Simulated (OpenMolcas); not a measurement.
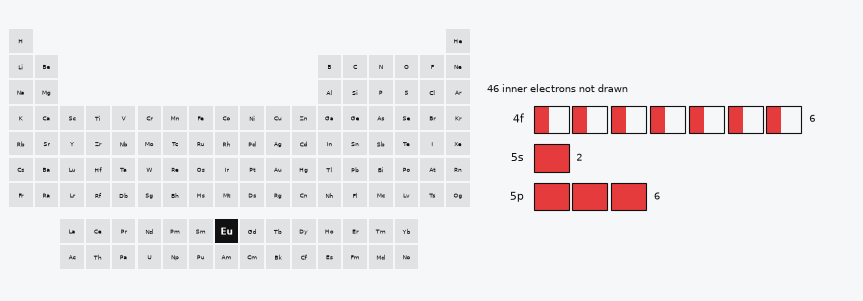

Fig. 1: Left, the place of europium in the periodic table; right, the outer shells of the leading configuration of the lowest level: a box for each of the 2l + 1 orbitals, shaded by the share of the shell that is filled, with the electron count at the right.

**Eu³⁺ complex: multiconfigurational calculation (part 1 of 2)**

- system: Eu³⁺ with 6 ligands (F; octahedron, 2.42 Å), neutralised by 6 outer point charges of +0.5 e, whose field is part of the energies.
- method: state-averaged CASSCF, active space 6 electrons in the shell 4f, basis ANO-RCC-VDZP on the metal and ANO-RCC-VDZP on the ligands, DKH2 scalar Hamiltonian, spin-orbit coupling by RASSI with atomic mean-field integrals (OpenMolcas)

### Input file
```
&GATEWAY
Coord
7

Eu 0.0 0.0 0.0
F 2.420000 0.000000 0.000000
F 0.000000 2.420000 0.000000
F -2.420000 0.000000 0.000000
F 0.000000 -2.420000 0.000000
F 0.000000 0.000000 2.420000
F 0.000000 0.000000 -2.420000
Basis=Eu.ANO-RCC-VDZP,F.ANO-RCC-VDZP
Group=XYZ
NoMove
AngMom=0.0 0.0 0.0
AMFI
RICD
XField
3 Angstrom 0
5.020000 0.000000 0.000000 0.500000
0.000000 5.020000 0.000000 0.500000
0.000000 0.000000 5.020000 0.500000
&SEWARD
&RASSCF
FileOrb=start.orb
Symmetry=1
Spin=7
nActEl=6 0 0
Inactive=30 27
Ras2=0 7
CIRoot=7 7 1
SDav=7
CIMx=300
Iter=150 100
PrWF=0.3
OrbListing=Nothing
MaxOrb=0
LevShft=1.0
>>> COPY $Project.JobIph JOB001
&RASSCF
FileOrb=start.orb
Symmetry=1
Spin=5
nActEl=6 0 0
Inactive=30 27
Ras2=0 7
CIRoot=140 140 1
SDav=140
CIMx=300
Iter=150 100
PrWF=0.3
OrbListing=Nothing
MaxOrb=0
CIOnly
LevShft=1.0
>>> COPY $Project.JobIph JOB002
&RASSCF
FileOrb=start.orb
Symmetry=1
Spin=3
nActEl=6 0 0
Inactive=30 27
Ras2=0 7
CIRoot=162 162 1
SDav=588
CIMx=300
Iter=150 100
PrWF=0.3
OrbListing=Nothing
MaxOrb=0
CIOnly
LevShft=1.0
>>> COPY $Project.JobIph JOB003
&RASSI
NrOfJobIphs=3 7 77 3
1 2 3 4 5 6 7
1 2 3 4 5 6 7 8 9 10 11 12 13 14 15 16 17 18 19 20 21 22 23 24 25 26 27
28 29 30 31 32 33 34 35 36 37 38 39 40 41 42 43 44 45 46 47 48 49 50 51
52 53 54 55 56 57 58 59 60 61 62 63 64 65 66 67 68 69 70 71 72 73 74 75
76 77
1 2 3
IphNames
JOB001
JOB002
JOB003
EJob
SpinOrbit
DIPRint=1.0
SOCoupling=1000.0
Subsets=2
Property=9
'ANGMOM' 1 'ANGMOM' 2 'ANGMOM' 3 'MLTPL  1' 1 'MLTPL  1' 2 'MLTPL  1' 3
'AMFI' 1 'AMFI' 2 'AMFI' 3
SOProperty=3
'ANGMOM' 1 'ANGMOM' 2 'ANGMOM' 3
```

The file start.orb holds starting orbitals from an earlier step. A driver script formed the levels outside the program, from RASSI's spin-orbit matrix and the active-space energies, averaged over the components of each term or state.

Launched with:
```bash
OMP_NUM_THREADS=1 MOLCAS_MEM=2457 MOLCAS_PROJECT=a pymolcas a.inp > a.log  # once for each step of the input, in one work folder
```

### The program's output (extracts)
```
--- SEWARD ---
Basis set label: EU.ANO-RCC...7S6P4D2F1G.

      Electronic valence basis set:
      ------------------
      Associated Effective Charge  63.000000 au
      Associated Actual Charge     63.000000 au
      Nuclear Model: Point charge

      Shell  nPrim  nBasis  Cartesian Spherical Contaminant
         s      25       7        X
         p      22       6        X
         d      15       4                 X
         f      11       2                 X
         g       4       1                 X
                  Relativistic Douglas-Kroll-Hess integrals:
                    - DKH order of Hamiltonian: 2
                    - DKH order of Properties : 0
                  Atomic mean-field integrals
--- RASSCF ---
Wave function specifications:
      -----------------------------

      Number of closed shell electrons         114
      Number of electrons in active shells       6
      Max number of holes in RAS1 space          0
      Max nr of electrons in RAS3 space          0
      Number of inactive orbitals               57
      Number of active orbitals                  7
      Number of secondary orbitals              88
      Spin quantum number                      3.0
      State symmetry                             1
Orbital specifications:
      -----------------------

      Symmetry species                           1   2
                                                ag  au
      Frozen orbitals                            0   0
      Inactive orbitals                         30  27
      Active orbitals                            0   7
      RAS1 orbitals                              0   0
      RAS2 orbitals                              0   7
      RAS3 orbitals                              0   0
      Secondary orbitals                        48  40
      Deleted orbitals                           0   0
      Number of basis functions                 78  74
      Number of CSFs                             7
      Number of root(s) required                 7
      Iter CI   SX   CI       RASSCF       Energy    max ROT     max BLB   max BLB  Level Ln srch  Step   QN
          iter iter root      energy       change     param      element    value   shift minimum  type update
 Nr of preliminary CI iterations:   1
      Total energies have been shifted. Add               -11000.00 au
        1   1    9    0  -432.50113109    0.00E+00  -5.50E-02   27  69 2 -3.44E-01*  1.14   0.00    SX    NO
        2   1   10    0  -433.32691669   -8.26E-01* -3.85E-02   30  33 1  1.17E-01*  0.64   0.00    SX    NO
        3   1    9    0  -433.41411419   -8.72E-02*  1.80E-02   17  52 1  5.39E-02*  0.57   0.00    SX    NO
        4   1    9    0  -433.42621195   -1.21E-02*  1.02E-02   30  33 1  2.85E-02*  0.54   0.00    SX    NO
        5   1    9    0  -433.42890005   -2.69E-03* -6.99E-03   30  33 1  1.40E-02*  0.54   1.71    LS   YES
        6   1    9    0  -433.42945966   -5.60E-04* -3.46E-03   11  47 1  8.48E-03*  0.54   1.04    QN   YES
        7   1    8    0  -433.42975893   -2.99E-04*  6.45E-04   12  44 2 -3.35E-03*  0.53   0.86    QN   YES
        8   1    8    0  -433.42978940   -3.05E-05*  2.43E-04   24  66 2 -1.01E-03*  0.53   1.11    QN   YES
        9   1    7    0  -433.42979244   -3.05E-06*  5.46E-05   17  51 2  1.60E-04*  0.53   1.04    QN   YES
       10   1    6    0  -433.42979267   -2.32E-07*  2.84E-05   15  49 2 -5.71E-05   0.53   1.27    QN   YES
       11   1    5    0  -433.42979272   -4.27E-08* -1.44E-05   15  49 2 -2.64E-05   0.53   1.34    QN   YES
       12   1    5    0  -433.42979272   -7.64E-09  -4.71E-06   11  46 2  1.11E-05   0.53   1.39    QN   YES
      Convergence after 12 iterations
       13   1    5    0  -433.42979272   -7.89E-10  -4.71E-06   12  47 2  3.00E-06   0.53   1.39    QN   YES
      Natural orbitals and occupation numbers for root  1
      sym 2:   1.000000   1.000000   1.000000  -0.000000   1.000000   1.000000   1.000000
      Natural orbitals and occupation numbers for root  2
      sym 2:   1.000000   1.000000  -0.000000   1.000000   1.000000   1.000000   1.000000
      Natural orbitals and occupation numbers for root  3
      sym 2:   1.000000   1.000000   1.000000   1.000000   1.000000   1.000000   0.000000
::    RASSCF root number  1 Total energy: -11433.43075865
::    RASSCF root number  2 Total energy: -11433.43075865
::    RASSCF root number  3 Total energy: -11433.43075865
::    RASSCF root number  4 Total energy: -11433.42912732
::    RASSCF root number  5 Total energy: -11433.42912732
::    RASSCF root number  6 Total energy: -11433.42912732
::    RASSCF root number  7 Total energy: -11433.42889116
--- RASSCF ---
Wave function specifications:
      -----------------------------

      Number of closed shell electrons         114
      Number of electrons in active shells       6
      Max number of holes in RAS1 space          0
      Max nr of electrons in RAS3 space          0
      Number of inactive orbitals               57
      Number of active orbitals                  7
      Number of secondary orbitals              88
      Spin quantum number                      2.0
      State symmetry                             1
Orbital specifications:
      -----------------------

      Symmetry species                           1   2
                                                ag  au
      Frozen orbitals                            0   0
      Inactive orbitals                         30  27
      Active orbitals                            0   7
      RAS1 orbitals                              0   0
      RAS2 orbitals                              0   7
      RAS3 orbitals                              0   0
      Secondary orbitals                        48  40
      Deleted orbitals                           0   0
      Number of basis functions                 78  74
      Number of CSFs                           140
      Number of root(s) required               140
      Iter CI   SX   CI       RASSCF       Energy    max ROT     max BLB   max BLB  Level Ln srch  Step   QN
          iter iter root      energy       change     param      element    value   shift minimum  type update
 Nr of preliminary CI iterations:   1
        1   1    0    0-11433.20698563    0.00E+00   0.00E+00   29  36 2 -1.76E-02*  0.00   0.00    SX    NO
      Natural orbitals and occupation numbers for root  1
      sym 2:   0.913844   0.877826   0.917963   0.840322   0.765059   0.919426   0.765560
      Natural orbitals and occupation numbers for root  2
      sym 2:   0.919426   0.877826   0.765560   0.917963   0.840322   0.765059   0.913844
      Natural orbitals and occupation numbers for root  3
      sym 2:   0.918044   0.877547   0.765253   0.915285   0.918058   0.840558   0.765256
::    RASSCF root number  1 Total energy: -11433.31965202
::    RASSCF root number  2 Total energy: -11433.31965202
::    RASSCF root number  3 Total energy: -11433.31965202
::    RASSCF root number  4 Total energy: -11433.31921134
::    RASSCF root number  5 Total energy: -11433.31921134
::    RASSCF root number  6 Total energy: -11433.30460949
::    RASSCF root number  7 Total energy: -11433.30460949
::    RASSCF root number  8 Total energy: -11433.30460949
::    RASSCF root number  9 Total energy: -11433.30449886
::    RASSCF root number 10 Total energy: -11433.30449886
::    RASSCF root number 11 Total energy: -11433.30422172
::    RASSCF root number 12 Total energy: -11433.30422172
::    RASSCF root number 13 Total energy: -11433.30422172
::    RASSCF root number 14 Total energy: -11433.30346461
::    RASSCF root number 15 Total energy: -11433.30346461
::    RASSCF root number 16 Total energy: -11433.30346461
::    RASSCF root number 17 Total energy: -11433.30260228
::    RASSCF root number 18 Total energy: -11433.30260228
::    RASSCF root number 19 Total energy: -11433.30251309
::    RASSCF root number 20 Total energy: -11433.30251309
::    RASSCF root number 21 Total energy: -11433.30251309
::    RASSCF root number 22 Total energy: -11433.30238050
::    RASSCF root number 23 Total energy: -11433.29814653
::    RASSCF root number 24 Total energy: -11433.29807548
::    RASSCF root number 25 Total energy: -11433.29807548
::    RASSCF root number 26 Total energy: -11433.29807548
::    RASSCF root number 27 Total energy: -11433.29800310
::    RASSCF root number 28 Total energy: -11433.29800310
::    RASSCF root number 29 Total energy: -11433.29710792
::    RASSCF root number 30 Total energy: -11433.29710792
--- RASSCF ---
Wave function specifications:
      -----------------------------

      Number of closed shell electrons         114
      Number of electrons in active shells       6
      Max number of holes in RAS1 space          0
      Max nr of electrons in RAS3 space          0
      Number of inactive orbitals               57
      Number of active orbitals                  7
      Number of secondary orbitals              88
      Spin quantum number                      1.0
      State symmetry                             1
Orbital specifications:
      -----------------------

      Symmetry species                           1   2
                                                ag  au
      Frozen orbitals                            0   0
      Inactive orbitals                         30  27
      Active orbitals                            0   7
      RAS1 orbitals                              0   0
      RAS2 orbitals                              0   7
      RAS3 orbitals                              0   0
      Secondary orbitals                        48  40
      Deleted orbitals                           0   0
      Number of basis functions                 78  74
      Number of CSFs                           588
      Number of root(s) required               162
      Iter CI   SX   CI       RASSCF       Energy    max ROT     max BLB   max BLB  Level Ln srch  Step   QN
          iter iter root      energy       change     param      element    value   shift minimum  type update
 Nr of preliminary CI iterations:   1
        1   1    0    0-11433.19946529    0.00E+00   0.00E+00   29  36 2 -1.91E-02*  0.00   0.00    SX    NO
      Natural orbitals and occupation numbers for root  1
      sym 2:   0.903431   0.815545   0.825096   0.903500   0.825167   0.903744   0.823517
      Natural orbitals and occupation numbers for root  2
      sym 2:   0.903728   0.815563   0.823517   0.903446   0.903501   0.825149   0.825096
      Natural orbitals and occupation numbers for root  3
      sym 2:   0.903442   0.815559   0.825096   0.903732   0.903501   0.823517   0.825153
::    RASSCF root number  1 Total energy: -11433.22630306
::    RASSCF root number  2 Total energy: -11433.22630306
::    RASSCF root number  3 Total energy: -11433.22630306
::    RASSCF root number  4 Total energy: -11433.22129936
::    RASSCF root number  5 Total energy: -11433.22125493
::    RASSCF root number  6 Total energy: -11433.22125493
::    RASSCF root number  7 Total energy: -11433.22125493
::    RASSCF root number  8 Total energy: -11433.22124540
::    RASSCF root number  9 Total energy: -11433.22124540
::    RASSCF root number 10 Total energy: -11433.22124540
::    RASSCF root number 11 Total energy: -11433.22114102
::    RASSCF root number 12 Total energy: -11433.22114102
::    RASSCF root number 13 Total energy: -11433.22113712
::    RASSCF root number 14 Total energy: -11433.22113712
::    RASSCF root number 15 Total energy: -11433.22113712
::    RASSCF root number 16 Total energy: -11433.22095091
::    RASSCF root number 17 Total energy: -11433.22095091
::    RASSCF root number 18 Total energy: -11433.22095091
::    RASSCF root number 19 Total energy: -11433.22048342
::    RASSCF root number 20 Total energy: -11433.22048342
::    RASSCF root number 21 Total energy: -11433.22048342
::    RASSCF root number 22 Total energy: -11433.22040645
::    RASSCF root number 23 Total energy: -11433.22040645
::    RASSCF root number 24 Total energy: -11433.22035291
::    RASSCF root number 25 Total energy: -11433.22035291
::    RASSCF root number 26 Total energy: -11433.22035291
::    RASSCF root number 27 Total energy: -11433.21692653
::    RASSCF root number 28 Total energy: -11433.21688781
::    RASSCF root number 29 Total energy: -11433.21688781
::    RASSCF root number 30 Total energy: -11433.21688781
```

(Continued in part 2.) Outcome of the run: converged.

Cost: the OpenMolcas run behind this (7 atoms in its input) took 77 s of wall time on one thread of Arm Neoverse V2. The host was shared, so the time is rough.
